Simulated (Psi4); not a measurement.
Geometry relaxation, with input and output: P3H3 (part 1 of 2)

- system: P3H3 (cyclo-(PH)3)
- method: MP2/aug-cc-pVDZ, RHF (Psi4 1.11)

The geometry comes from this level: GFN2-xTB.

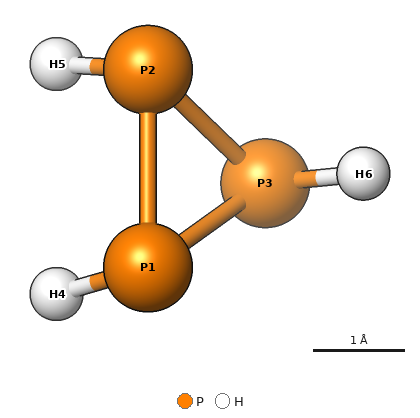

Figure 1. The structure as given in the input (ball-and-stick view, seen on its broad side; atoms are numbered from 1 in the order of the input).

Input (run_ase.py)
```python
import numpy as np
from ase.calculators.psi4 import Psi4
from ase import Atoms
from ase.optimize import LBFGS

a = Atoms(['P', 'P', 'P', 'H', 'H', 'H'], positions=[
    [1.079820, -0.436260, 0.558450],
    [-0.155940, 1.281560, -0.039180],
    [-0.438170, -0.654020, -0.974030],
    [0.251790, -0.903660, 1.587250],
    [-1.185550, 1.094390, 0.892150],
    [0.448060, -0.382020, -2.024650],
])
calc = Psi4(atoms=a, method='mp2', basis='aug-cc-pVDZ', memory='1600MB', num_threads=1, charge=0, multiplicity=1, label='h3p3')
calc.psi4.set_options({'freeze_core': True})
a.calc = calc

opt = LBFGS(a)
done = opt.run(fmax=0.01, steps=60)
print('converged:', done)
for s, p in zip(a.symbols, a.positions):
    print(f'{s:2s} {p[0]:12.6f} {p[1]:12.6f} {p[2]:12.6f}')
```

Command:
```bash
python run_ase.py
```

What the program printed
```
gradient() will perform analytic gradient computation.
    SCF Algorithm Type (re)set to DF.

   => Loading Basis Set <=

    Name: AUG-CC-PVDZ
    Role: ORBITAL
    Keyword: BASIS

         ---------------------------------------------------------
                                   SCF
                              RHF Reference
                        1 Threads,   1525 MiB Core
         ---------------------------------------------------------

  ==> Geometry <==

    Molecular point group: c1
    Full point group: C1

    Geometry (in Angstrom), charge = 0, multiplicity = 1:

       Center              X                  Y                   Z               Mass
    ------------   -----------------  -----------------  -----------------  -----------------
         P            0.965131088506    -0.509200754044     0.724531508317    30.973761998420
         P           -0.312951335308     1.267452132470     0.106478067892    30.973761998420
         P           -0.620716454022    -0.745767785463    -0.860188603903    30.973761998420
         H            0.089258889807    -0.972923194604     1.755139331281     1.007825032230
         H           -1.357564344155     1.038282660526     1.055482722805     1.007825032230
         H            0.301335286698    -0.449021138310    -1.913855025857     1.007825032230

  Running in c1 symmetry.

  Rotational constants: A =      0.19367  B =      0.18865  C =      0.10244 [cm^-1]
  Rotational constants: A =   5805.97936  B =   5655.53255  C =   3071.09680 [MHz]
  Nuclear repulsion =  192.444253420126756

  Charge       = 0
  Multiplicity = 1
  Electrons    = 48
  Nalpha       = 24
  Nbeta        = 24

  ==> Algorithm <==

  SCF Algorithm Type is DF.
  DIIS enabled.
  MOM disabled.
  Fractional occupation disabled.
  Guess Type is SAD.
  Energy threshold   = 1.00e-10
  Density threshold  = 1.00e-10
  Integral threshold = 1.00e-12

  ==> Primary Basis <==

  Basis Set: AUG-CC-PVDZ
    Blend: AUG-CC-PVDZ
    Number of shells: 48
    Number of basis functions: 108
    Number of Cartesian functions: 114
    Spherical Harmonics?: true
    Max angular momentum: 2

   => Loading Basis Set <=

    Name: (AUG-CC-PVDZ AUX)
    Role: JKFIT
    Keyword: DF_BASIS_SCF

  ==> Integral Setup <==

  DFHelper Memory: AOs need 0.045 GiB; user supplied 1.118 GiB.
  SCF_SUBTYPE=INCORE selected. In-core MEM_DF algorithm will be used.
  Using in-core AOs.

  ==> MemDFJK: Density-Fitted J/K Matrices <==

    J tasked:                   Yes
    K tasked:                   Yes
    wK tasked:                   No
    Memory [MiB]:              1144
    Algorithm:                 Core
    Schwarz Cutoff:           1E-12
    Mask sparsity (%):       0.0000
    Fitting Condition:        1E-10

   => Auxiliary Basis Set <=

  Basis Set: (AUG-CC-PVDZ AUX)
    Blend: AUG-CC-PVDZ-JKFIT
    Number of shells: 156
    Number of basis functions: 480
    Number of Cartesian functions: 555
    Spherical Harmonics?: true
    Max angular momentum: 3

  Minimum eigenvalue in the overlap matrix is 3.2949536720E-04.
  Reciprocal condition number of the overlap matrix is 3.7999775937E-05.
    Using symmetric orthogonalization.

  ==> Pre-Iterations <==

  SCF Guess: Superposition of Atomic Densities via on-the-fly atomic UHF (no occupation information).

   -------------------------
    Irrep   Nso     Nmo
   -------------------------
     A        108     108
   -------------------------
    Total     108     108
   -------------------------

  ==> Iterations <==

                           Total Energy        Delta E     RMS |[F,P]|

   @DF-RHF iter SAD: -1023.58846490369865   -1.02359e+03   0.00000e+00
   @DF-RHF iter   1: -1023.92836378384959   -3.39899e-01   1.56734e-03 ADIIS/DIIS
   @DF-RHF iter   2: -1023.96031744380241   -3.19537e-02   4.50922e-04 ADIIS/DIIS
   @DF-RHF iter   3: -1023.96371421339347   -3.39677e-03   1.64751e-04 ADIIS/DIIS
   @DF-RHF iter   4: -1023.96424480278347   -5.30589e-04   5.06372e-05 DIIS
   @DF-RHF iter   5: -1023.96429753333791   -5.27306e-05   1.54034e-05 DIIS
   @DF-RHF iter   6: -1023.96430529711904   -7.76378e-06   4.79837e-06 DIIS
   @DF-RHF iter   7: -1023.96430596364485   -6.66526e-07   2.03503e-06 DIIS
   @DF-RHF iter   8: -1023.96430608059939   -1.16955e-07   5.00557e-07 DIIS
   @DF-RHF iter   9: -1023.96430608793310   -7.33371e-09   1.34286e-07 DIIS
   @DF-RHF iter  10: -1023.96430608828723   -3.54134e-10   3.56986e-08 DIIS
   @DF-RHF iter  11: -1023.96430608831997   -3.27418e-11   1.00103e-08 DIIS
   @DF-RHF iter  12: -1023.96430608832111   -1.13687e-12   3.41579e-09 DIIS
   @DF-RHF iter  13: -1023.96430608832304   -1.93268e-12   6.84138e-10 DIIS
   @DF-RHF iter  14: -1023.96430608832407   -1.02318e-12   1.71336e-10 DIIS
   @DF-RHF iter  15: -1023.96430608832429   -2.27374e-13   4.60431e-11 DIIS
  Energy and wave function converged.

  ==> Post-Iterations <==

    Orbital Energies [Eh]
    ---------------------

    Doubly Occupied:

       1A    -79.977222     2A    -79.976933     3A    -79.976932
       4A     -7.515768     5A     -7.515436     6A     -7.515354
       7A     -5.408917     8A     -5.408594     9A     -5.408466
      10A     -5.407746    11A     -5.407628    12A     -5.407447
      13A     -5.407362    14A     -5.407200    15A     -5.407121
      16A     -0.963085    17A     -0.751840    18A     -0.751054
      19A     -0.541319    20A     -0.494042    21A     -0.441158
      22A     -0.387012    23A     -0.363688    24A     -0.356117

    Virtual:

      25A      0.039453    26A      0.043608    27A      0.043659
      28A      0.063430    29A      0.076540    30A      0.083929
      31A      0.093692    32A      0.108156    33A      0.110112
      34A      0.111427    35A      0.120503    36A      0.128410
      37A      0.159010    38A      0.161087    39A      0.163959
      40A      0.168142    41A      0.184298    42A      0.207235
      43A      0.222642    44A      0.259201    45A      0.264103
      46A      0.268738    47A      0.297236    48A      0.299856
      49A      0.313842    50A      0.396188    51A      0.400697
      52A      0.403951    53A      0.428670    54A      0.434560
      55A      0.435175    56A      0.454848    57A      0.456501
      58A      0.463023    59A      0.465516    60A      0.467921
      61A      0.483938    62A      0.493256    63A      0.508559
      64A      0.542892    65A      0.563308    66A      0.596119
      67A      0.611122    68A      0.631916    69A      0.651183
      70A      0.746863    71A      0.767404    72A      0.819526
      73A      0.831014    74A      0.833049    75A      0.843470
      76A      0.851020    77A      0.896365    78A      0.901028
      79A      0.945086    80A      0.945155    81A      0.961603
      82A      0.978145    83A      0.996803    84A      0.999175
      85A      1.006936    86A      1.014446    87A      1.032456
      88A      1.035325    89A      1.059649    90A      1.094098
      91A      1.188374    92A      1.188921    93A      1.243588
      94A      1.281195    95A      1.313416    96A      1.340505
      97A      1.454991    98A      1.659949    99A      1.747382
     100A      1.910283   101A      1.927068   102A      1.945671
     103A      1.994524   104A      2.046016   105A      2.075955
     106A      2.275858   107A      2.297237   108A      2.327350

    Final Occupation by Irrep:
              A
    DOCC [    24 ]
    NA   [    24 ]
    NB   [    24 ]

  @DF-RHF Final Energy: -1023.96430608832429

   => Energetics <=

    Nuclear Repulsion Energy =            192.4442534201267563
    One-Electron Energy =               -1800.4222382015568655
    Two-Electron Energy =                 584.0136786931059305
    Total Energy =                      -1023.9643060883242924

Computation Completed

Properties will be evaluated at   0.000000,   0.000000,   0.000000 [a0]

Properties computed using the SCF density matrix

 Multipole Moments:

 ------------------------------------------------------------------------------------
     Multipole            Electronic (a.u.)      Nuclear  (a.u.)        Total (a.u.)
 ------------------------------------------------------------------------------------

 L = 1.  Multiply by 2.5417464519 to convert [e a0] to [Debye]
 Dipole X            :          0.7689263           -0.9354535           -0.1665272
 Dipole Y            :          0.3026447           -0.3711569           -0.0685122
 Dipole Z            :         -0.7201159            0.8675385            0.1474227
 Magnitude           :                                                    0.2327202

 ------------------------------------------------------------------------------------

	total time  =          2 seconds =       0.03 minutes

  //>>>>>>>>>>>>>>>>>>>>>>>>>>>>>>>>>>>//
  //               DFMP2               //
  //<<<<<<<<<<<<<<<<<<<<<<<<<<<<<<<<<<<//

   => Loading Basis Set <=

    Name: (AUG-CC-PVDZ AUX)
    Role: RIFIT
    Keyword: DF_BASIS_MP2

	 --------------------------------------------------------
	                          DF-MP2
	      2nd-Order Density-Fitted Moller-Plesset Theory
	              RMP2 Wavefunction,   1 Threads

	 --------------------------------------------------------

   => Auxiliary Basis Set <=

  Basis Set: (AUG-CC-PVDZ AUX)
    Blend: AUG-CC-PVDZ-RI
    Number of shells: 111
    Number of basis functions: 345
    Number of Cartesian functions: 405
    Spherical Harmonics?: true
    Max angular momentum: 3

	 --------------------------------------------------------
	                 NBF =   108, NAUX =   345
	 --------------------------------------------------------
	   CLASS    FOCC     OCC    AOCC    AVIR     VIR    FVIR
	   PAIRS      15      24       9      84      84       0
	 --------------------------------------------------------

  DFHelper Memory: AOs need 0.045 GiB; user supplied 1.118 GiB.
  SCF_SUBTYPE=INCORE selected. In-core MEM_DF algorithm will be used.
  Using in-core AOs.

         ------------------------------------------------------------
                                     CPHF
         ------------------------------------------------------------

  ==> Geometry <==

    Molecular point group: c1
    Full point group: C1

    Geometry (in Angstrom), charge = 0, multiplicity = 1:
```

Time and hardware: the Psi4 run behind this (6 atoms in its input) needed 42 s on one thread of Intel Xeon 6975P-C (Granite Rapids). The host was shared with other jobs.
